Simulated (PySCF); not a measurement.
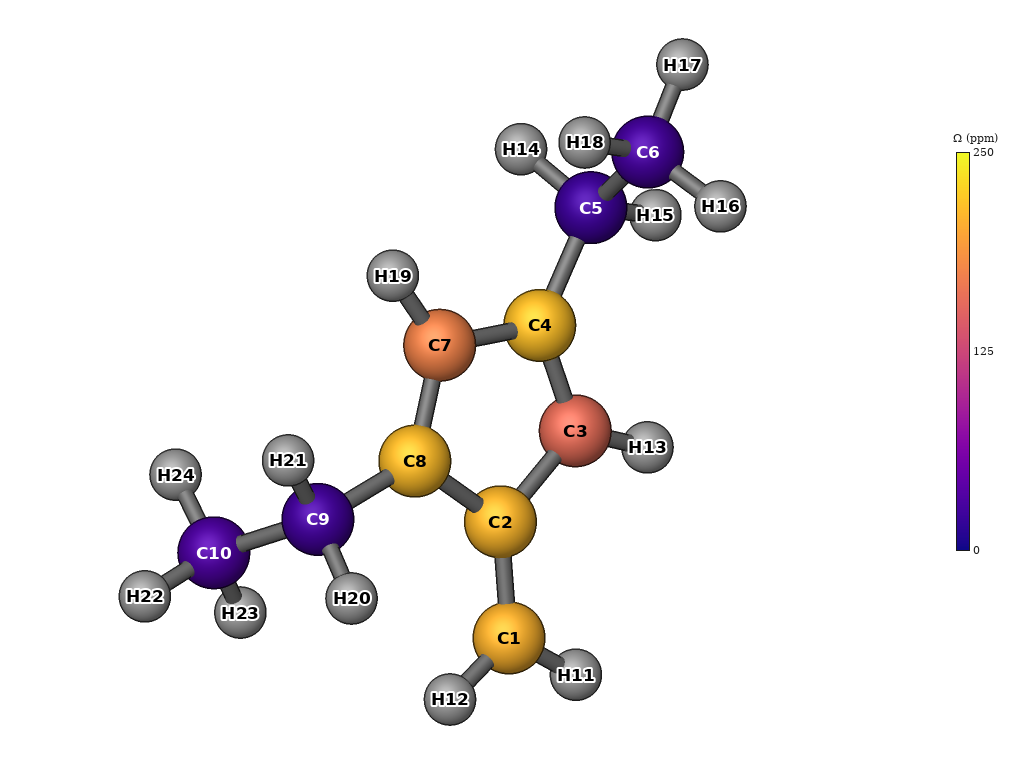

The C atoms are coloured by the span of their shielding tensor. Computed geometry: PBE0-D3(BJ)/def2-SVP optimisation. No frequency run is at hand to confirm it as a minimum. Properties computed with GIAO PBE0/pcSseg-1 NMR shielding, non-relativistic, IEF-PCM dimethylsulfoxide (PySCF 2.14.0). Principal shieldings σ11 ≤ σ22 ≤ σ33, span Ω = σ33 − σ11, skew κ = 3(σiso − σ22)/Ω.

Give the shielding tensors of the C atoms.

| atom | σ11 | σ22 | σ33 | σiso | Ω | κ |
| --- | --- | --- | --- | --- | --- | --- |
| C1 | −43.6 | 38.6 | 165.3 | 53.4 | 209.0 | 0.21 |
| C2 | −76.9 | 23.4 | 134.4 | 27.0 | 211.3 | 0.05 |
| C3 | −28.4 | 82.8 | 130.6 | 61.7 | 159.0 | −0.40 |
| C4 | −80.3 | 20.3 | 135.6 | 25.2 | 215.9 | 0.07 |
| C5 | 146.8 | 156.8 | 170.3 | 158.0 | 23.5 | 0.16 |
| C6 | 157.2 | 163.7 | 184.8 | 168.6 | 27.6 | 0.53 |
| C7 | −47.9 | 62.0 | 127.3 | 47.1 | 175.2 | −0.25 |
| C8 | −72.5 | 37.1 | 141.8 | 35.5 | 214.3 | −0.02 |
| C9 | 146.5 | 164.6 | 173.2 | 161.4 | 26.7 | −0.36 |
| C10 | 152.3 | 153.4 | 185.3 | 163.7 | 33.0 | 0.93 |

Shieldings and span in ppm.

Run time: the PBE0/pcSseg-1 NMR shielding run behind this (24 atoms in its input) took 2 min (wall time) on one thread (processor not recorded).
